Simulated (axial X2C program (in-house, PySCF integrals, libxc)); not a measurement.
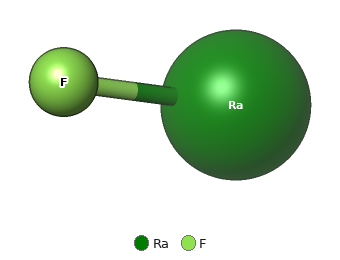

*The molecule at the reference distance of 2.159 Å.*

## Relativistic diatomic calculation, with input and output: RaF⁺

RaF⁺. The reference is closed-shell RaF⁺; the roots are vertical excitation energies. The distance is the PBE0 minimum at charge 1. Computed at this level: EOM-EE-CCSD, two-component X2C with atomic mean-field Coulomb and Gaunt terms, Ra dyall-acv3z, F dyall-av3z (cores contracted) (axial X2C program (in-house, PySCF integrals, libxc)).

## The input
```
{"zs": [88, 9], "q": 1, "bas": ["dyall-acv3z", "dyall-av3z"], "r0": 2.65, "eom": "ee", "thr": -2.0, "nmax": 88}
```

The line is the task of a batch: nuclear charges, charge, bases, a first guess of the distance and further settings. This report covers the levels named above. The log is that of the reference distance 2.159 Å.

Hardware: 1 thread of Arm Neoverse V1, 24 GiB of memory available, shared host.

Launched within a batch (the task file carries these settings):
```bash
python <driver script> task.json out
```

## Output
```
two-component X2C + atomic mean field  HF
basis functions 249  fitting functions 1281  grid points 5078
iter        total energy     max residual
   1     -25091.998460687     1.28e+00
   2     -25092.034911994     1.04e-02
   3     -25092.035456292     3.52e-02
   4     -25092.035675890     2.23e-03
   5     -25092.035678751     4.59e-04
   6     -25092.035679017     1.28e-04
   7     -25092.035679037     3.45e-05
   8     -25092.035679040     5.94e-06
   9     -25092.035679040     6.72e-07
converged
one-electron -34492.89094372  Coulomb 9684.03926240  exact exchange -451.27770122  xc functional 0.00000000  nuclear repulsion 194.12151508  atomic mean-field constant -26.02781158
correlated 16  virtual 332  natural virtual 88  E(MP2) -0.444106963  MP2 remainder -0.095521844
iter   CCSD correlation   residual
   1     -0.346358274   1.10e-01
   2     -0.353052080   4.94e-02
   3     -0.355182301   1.57e-02
   4     -0.355362750   5.81e-03
   5     -0.355380435   2.04e-03
   6     -0.355385220   7.55e-04
   7     -0.355383662   2.64e-04
   8     -0.355380717   8.67e-05
   9     -0.355382001   3.49e-05
  10     -0.355381967   1.36e-05
  11     -0.355382173   6.06e-06
  12     -0.355382184   3.08e-06
(T) -0.0066618810648240495  T1 0.0191  D1 0.0323  max T2 0.035
EOM-EE-CCSD roots
2*Omega      energy/Eh   energy/eV  one-particle weight
    0       0.25674689      6.9864      0.931
    0       0.25871446      7.0400      0.929
    0       0.28179411      7.6680      0.924
    0       0.28180724      7.6684      0.924
    0       0.33057839      8.9955      0.930
    2       0.25690596      6.9908      0.930
    2       0.27890465      7.5894      0.924
    2       0.28245958      7.6861      0.923
    2       0.32325002      8.7961      0.929
    4       0.27840327      7.5757      0.925
    4       0.32339759      8.8001      0.929
    4       0.32739273      8.9088      0.928
    6       0.32676141      8.8916      0.929
```

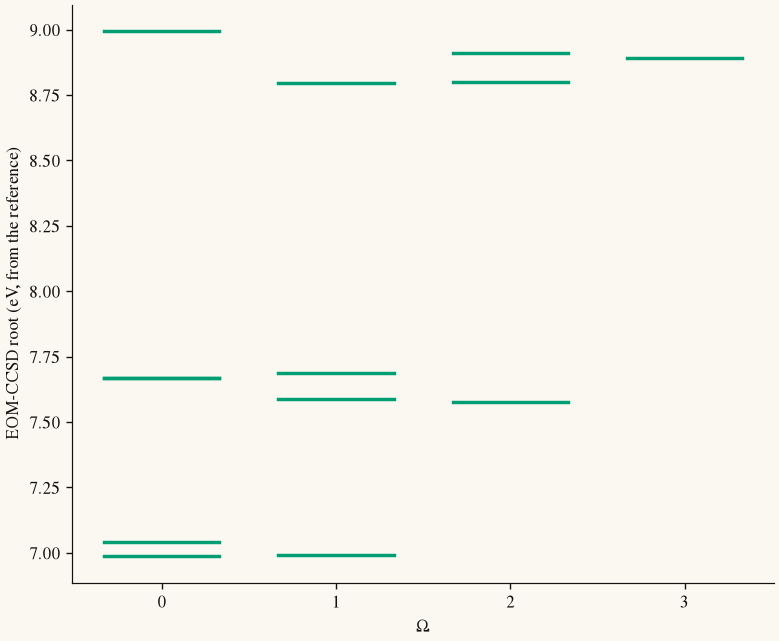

*EOM-CCSD roots by Ω at 2.16 Å.*

The lowest has Ω = 0 and lies at 6.986 eV, with one-particle weight 0.93.

## Summary

- outcome: converged
- HF energy of the reference RaF⁺: −25092.03568 hartree
- MP2 energy of the reference RaF⁺: −25092.47979 hartree
- CCSD energy of the reference RaF⁺ (with the MP2 share of the virtual spinors left out of the coupled-cluster step): −25092.48658 hartree
- CCSD(T) energy of the reference RaF⁺: −25092.49324 hartree
- T1 diagnostic (spinor form; for a closed shell √2 times the usual value): 0.019
- wall time: 87 s
- peak memory: 1 GiB
